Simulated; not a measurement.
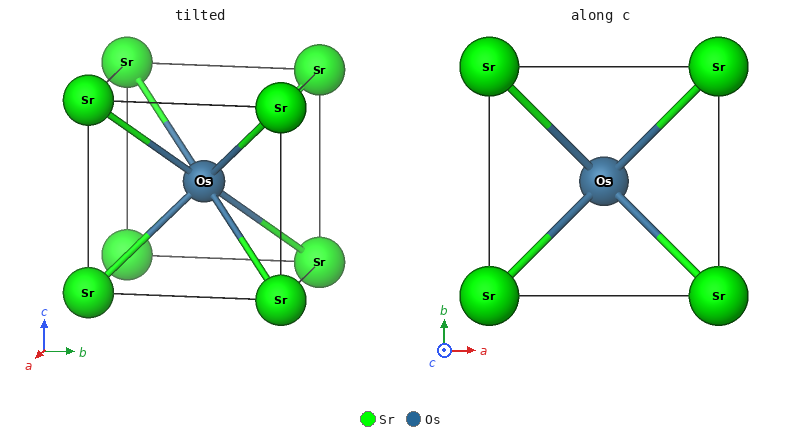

We look at a ball-and-stick model of the crystal slightly off an axis and along the c axis. The lines enclose the conventional unit cell; boundary atoms appear with their images.

SrOs, caesium chloride (CsCl, B2) type, space group Pm-3m (No. 221), a = 3.600 Å, b = 3.600 Å, c = 3.600 Å, α = 90.00°, β = 90.00°, γ = 90.00°. The structure comes from a structure type filled with these elements by a generator (whether the compound takes this form wasn't checked). The cell was then set to another volume. An electronic-structure calculation with the program was run on it.

This one geometry was computed with an electronic-structure code (DFT, plane waves, PAW) at five levels of theory: PBE, r2SCAN, PBE with spin-orbit coupling, LDA and PBEsol.

Which level gives the highest pressure at this volume, and what does that say about its equilibrium volume?

Highest: PBE with spin-orbit coupling (1.1 GPa), which points to the largest equilibrium volume. Lowest, with the smallest volume: LDA (-6.6 GPa). Levels within 0.5 GPa of each other can't be told apart.

How does the band gap change with the level of theory?

All levels give a metal.

Collect the results in a table.

| level | cutoff (eV) | k-mesh of the run's cell | gap (eV) | pressure (GPa) |
| --- | --- | --- | --- | --- |
| PBE | 420 | 10×10×10 | metal | 0.0 |
| r2SCAN | 500 | 10×10×10 | metal | -0.9 |
| PBE with spin-orbit coupling | 420 | 10×10×10 | metal | 1.1 |
| LDA | 420 | 10×10×10 | metal | -6.6 |
| PBEsol | 420 | 10×10×10 | metal | -4.1 |

Gaps are taken on the k-mesh, the band path or extra points of each run.

Wall time of the runs with 2 atoms in the input: PBE single point, 1.4 s; LDA single point, 1.7 s; PBEsol single point, 1.8 s; r2SCAN single point, 4.6 s; PBE single point with spin-orbit coupling, 11 s. They ran on 2 threads of Arm Neoverse V1. Launch command: `dft run input.yaml --threads 2 --pin off --max-ram 2662MiB --backend cpu --events-out ev --progress --plain --runs-dir out`. This isn't a like-for-like benchmark. The hosts were shared, and the program was a development build.
